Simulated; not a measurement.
A series of calculations on BAsNH$_{5}$

**1. Relaxation**

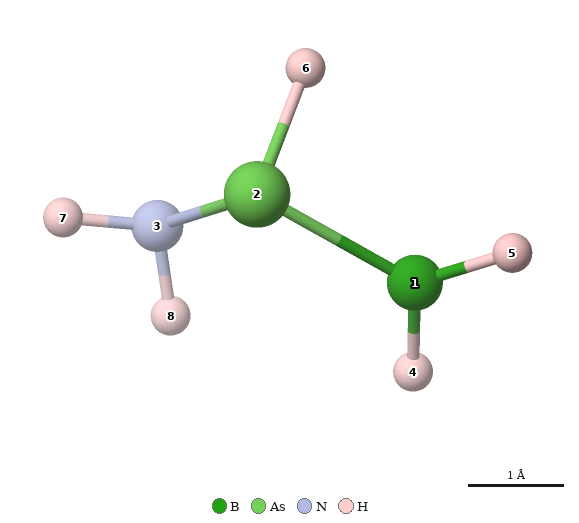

Starting structure of BAsNH5. The picture is a ball-and-stick view, seen at a tilt.

The run was meant to prepare an end point of a later path (torsion) calculation, from a guessed geometry; whether the relaxed structure still is that end point isn't judged here.

Method: RKS PBE-D4/def2-SVP.

Input
```yaml
crystal:
  periodic: [false, false, false]
  atoms:
    - { symbol: B, position_ang: [-0.94174, 0.68991, -0.87158] }
    - { symbol: As, position_ang: [0.84371, 0.6374, -0.01601] }
    - { symbol: "N", position_ang: [0.73242, -1.03808, 0.81824] }
    - { symbol: H, position_ang: [-1.48744, -0.28523, -1.22466] }
    - { symbol: H, position_ang: [-1.43345, 1.71839, -1.13556] }
    - { symbol: H, position_ang: [0.35973, 1.408, 1.18526] }
    - { symbol: H, position_ang: [1.65356, -1.41524, 1.02524] }
    - { symbol: H, position_ang: [0.27319, -1.71515, 0.21907] }
basis:
  gaussian: { orbitals: def2-SVP }
hamiltonian:
  xc: pbe
  dispersion: d4
relax:
  f_tol: 0.015
  max_steps: 40
```

Launched with:
```bash
dft run input.yaml --threads 1 --pin off --max-ram 2048MiB --backend cpu --events-out ev --progress --plain --runs-dir out
```

Predict the outcome.

After 8 geometry steps the energy has fallen by 0.169 eV. Largest force component: 1.1 eV/Å at the start, 0.012 eV/Å at the end. The atom that moves furthest after the best rigid fit is H8 (0.50 Å). By element the largest moves are H 0.50 Å, N 0.18 Å, As 0.14 Å, B 0.06 Å. Near-neighbour distances that change, for instance: B1–H4 1.172 → 1.217 Å, As2–H6 1.507 → 1.534 Å, N3–H8 1.014 → 1.028 Å, N3–H7 1.017 → 1.028 Å. Among the angles between lasting bonds that change: B1–As2–N3 99.3° → 108.1°, B1–As2–H6 92.4° → 99.0°, N3–As2–H6 94.8° → 100.2°. Among other motions, groups turn about As2–N3 by about 35°. Cost: 12 s on 1 thread of Intel(R) Xeon(R) 6975P-C (Granite Rapids), with other jobs on the host, peak memory 0.16 GiB.

History of the run:

```
step  E − E(0), eV  largest force component, eV/Å
   0        0.0000                         1.0708
   1       -0.1216                         0.6873
   2       -0.1361                         0.9538
   3       -0.1533                         0.2983
   4       -0.1553                         0.2171
   5       -0.1587                         0.2487
   6       -0.1686                         0.0397
   7       -0.1689                         0.0190
   8       -0.1690                         0.0122
```

The structure at the end:

```xyz
8

B    -0.9469    0.6716   -0.9277
As    0.7463    0.6281    0.0885
N     0.8839   -1.0523    0.9231
H    -1.3620   -0.3222   -1.4938
H    -1.4627    1.7547   -1.1236
H     0.3308    1.4939    1.2852
H     1.7265   -1.5236    0.5693
H     0.0841   -1.6502    0.6790
```

The end point in the same view:

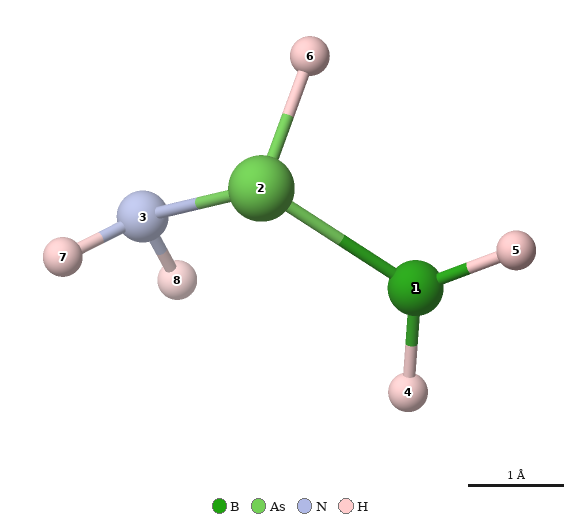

**2. Relaxation**

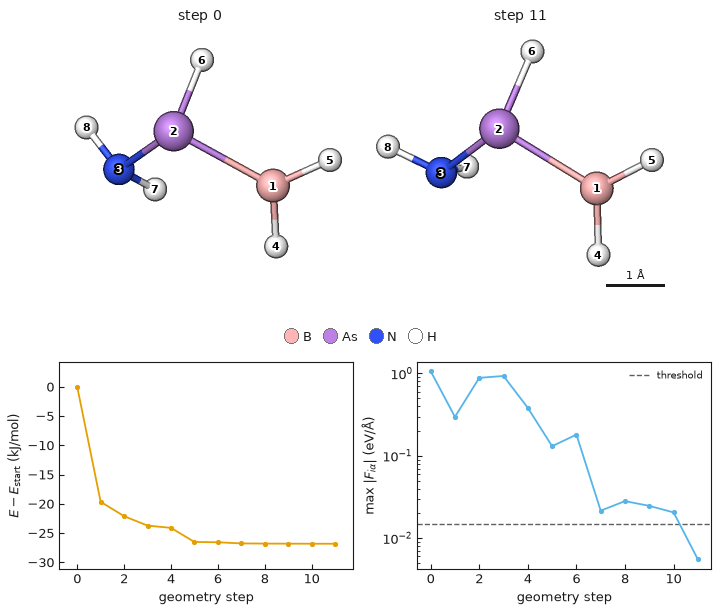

First and last geometry of a relaxation of BAsNH5, with the history of the run. The picture is a ball-and-stick view, seen at a tilt.

The run was meant to prepare an end point of a later path (torsion) calculation, from a guessed geometry; whether the relaxed structure still is that end point isn't judged here.

Method: RKS PBE-D4/def2-SVP. Settings: no spin polarisation; force threshold 0.015 eV/Å; at most 40 steps.

> Did the run converge, and what did it change?

It converged. The atom that moves furthest after the best rigid fit is H8 (0.53 Å). Largest moves by element: H 0.53 Å, As 0.23 Å, N 0.13 Å, B 0.10 Å. Among the contacts that change: B1–H5 1.170 → 1.216 Å, As2–H6 1.507 → 1.550 Å, B1–H4 1.172 → 1.214 Å, N3–H8 1.014 → 1.027 Å. Bond angles that change, for instance: N3–As2–H6 94.8° → 106.9°, B1–As2–H6 92.4° → 97.8°, B1–As2–N3 99.3° → 104.0°. Among other motions, groups turn about As2–N3 by about 35°. The energy falls by 26.8 kJ/mol in 11 geometry steps. The largest force component goes from 1.1 to 0.0055 eV/Å. The run took 15 s on 1 thread of Intel(R) Xeon(R) 6975P-C (Granite Rapids) (shared host), peak memory 0.16 GiB.

```tsv
step	E − E(0), kJ/mol	largest force component, eV/Å
0	0.00	1.0668
1	-19.65	0.2972
2	-22.11	0.8852
3	-23.71	0.9323
4	-24.10	0.3822
5	-26.51	0.1308
6	-26.56	0.1810
7	-26.76	0.0216
8	-26.79	0.0282
9	-26.80	0.0247
10	-26.81	0.0205
11	-26.81	0.0055
```

**3. Path**

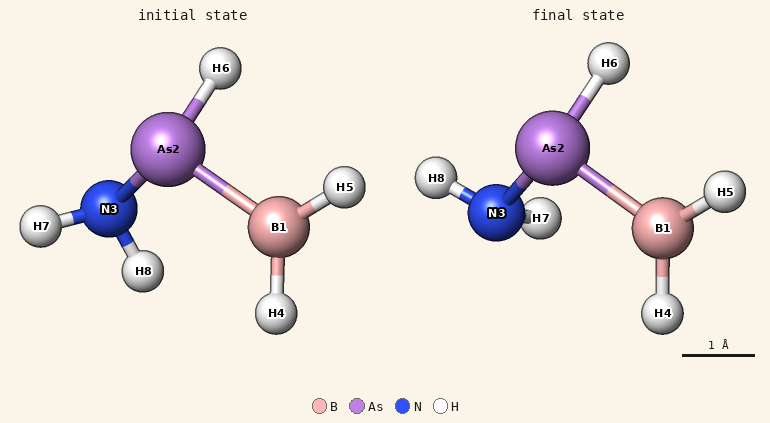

The two relaxed end points of a path for BAsNH5. Style: ball-and-stick. Shown at a tilt.

Level of theory: RKS PBE-D4/def2-SVP.

Input file:
```yaml
crystal:
  periodic: [false, false, false]
  atoms:
    - { symbol: B, position_ang: [-0.944321, 0.671281, -0.930608] }
    - { symbol: As, position_ang: [0.74557, 0.628585, 0.091213] }
    - { symbol: "N", position_ang: [0.881542, -1.052041, 0.925644] }
    - { symbol: H, position_ang: [-1.356731, -0.322629, -1.498466] }
    - { symbol: H, position_ang: [-1.460196, 1.754113, -1.127758] }
    - { symbol: H, position_ang: [0.325377, 1.493676, 1.28687] }
    - { symbol: H, position_ang: [1.72568, -1.522538, 0.574442] }
    - { symbol: H, position_ang: [0.083058, -1.650447, 0.678664] }
basis:
  gaussian: { orbitals: def2-SVP }
hamiltonian:
  xc: pbe
  dispersion: d4
neb:
  order_check: false
  images: 7
  f_tol: 0.03
  max_iterations: 60
  initial_path: idpp
  final_atoms:
    - { symbol: B, position_ang: [-0.97943448, 0.7083027, -0.97193107] }
    - { symbol: As, position_ang: [0.74132408, 0.58947016, -0.00348707] }
    - { symbol: "N", position_ang: [0.89756384, -1.22719414, 0.41813817] }
    - { symbol: H, position_ang: [-1.41551148, -0.23774537, -1.5959951] }
    - { symbol: H, position_ang: [-1.48427493, 1.81012785, -1.07023729] }
    - { symbol: H, position_ang: [0.30225232, 1.31677469, 1.29341983] }
    - { symbol: H, position_ang: [0.14688249, -1.55964796, 1.03540634] }
    - { symbol: H, position_ang: [1.79117717, -1.40008792, 0.89468719] }
```

Command:
```bash
dft run input.yaml --threads 1 --pin off --max-ram 2048MiB --backend cpu --events-out ev --progress --plain --runs-dir out
```

Question: What barrier does the band find between them, and by what path?

Answer: The highest point, image 5, lies 14.3 kJ/mol above the start and 13.4 kJ/mol above the end; the end is at +1.0 kJ/mol relative to the start. The motion is a rotation about the As2–N3 bond by about 175°. No bond forms or breaks between the ends. Bond angles that change up to the highest image, for instance: As2–N3–H8 110.9° → 105.4°, H7–N3–H8 106.8° → 103.6°. The band is converged. At the top, the vibrational analysis gives one imaginary mode (200i cm⁻¹), as a transition state must have.

Energies of the converged images:

```json
{"image": "0", "path (Å)": "0.00", "E (kJ/mol)": "0.0"}
{"image": "1", "path (Å)": "0.41", "E (kJ/mol)": "1.4"}
{"image": "2", "path (Å)": "0.83", "E (kJ/mol)": "5.1"}
{"image": "3", "path (Å)": "1.24", "E (kJ/mol)": "9.5"}
{"image": "4", "path (Å)": "1.65", "E (kJ/mol)": "12.9"}
{"image": "5", "path (Å)": "2.07", "E (kJ/mol)": "14.3"}
{"image": "6", "path (Å)": "2.60", "E (kJ/mol)": "11.3"}
{"image": "7", "path (Å)": "3.13", "E (kJ/mol)": "4.5"}
{"image": "8", "path (Å)": "3.67", "E (kJ/mol)": "1.0"}
```

The geometry at the top of the path:

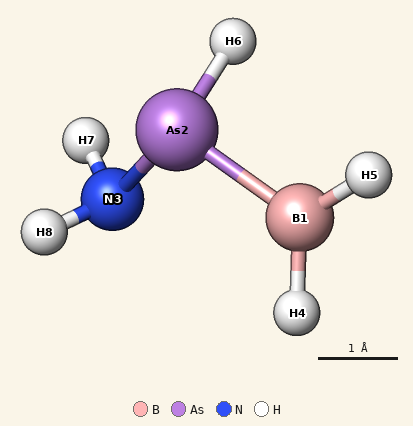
